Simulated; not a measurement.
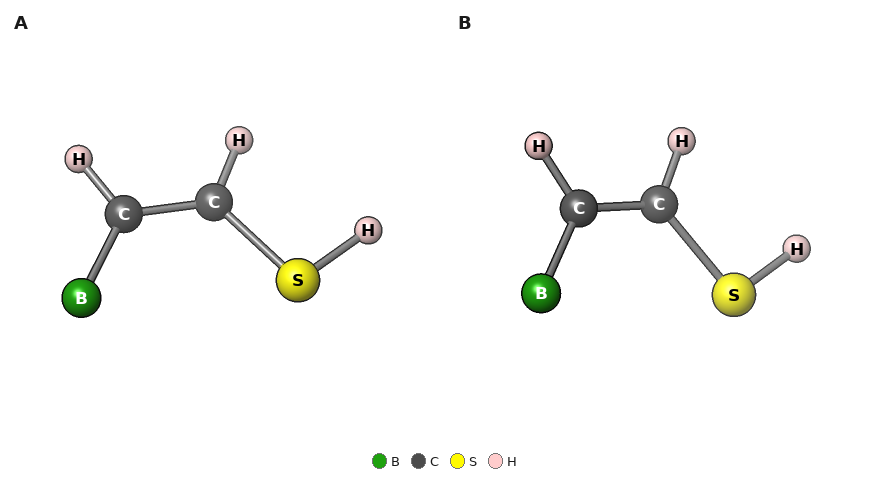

Atoms fade into the background with distance from the viewer. Computed geometry: PBE0-D4/def2-TZVP optimisation. No frequency run is at hand to confirm it as a minimum.

How are A and B related: the same structure turned, mirror images, conformers, diastereomers or constitutional isomers?

Answer. They are the same structure, C2H3BS, seen from two directions. With point group Cs it is achiral, so its mirror image would be the same too.

Time and hardware: the PBE0-D4/def2-TZVP run behind this (7 atoms in its input) needed 18 s on 2 threads of Arm Neoverse V2. The host was shared, and the program was a development build.
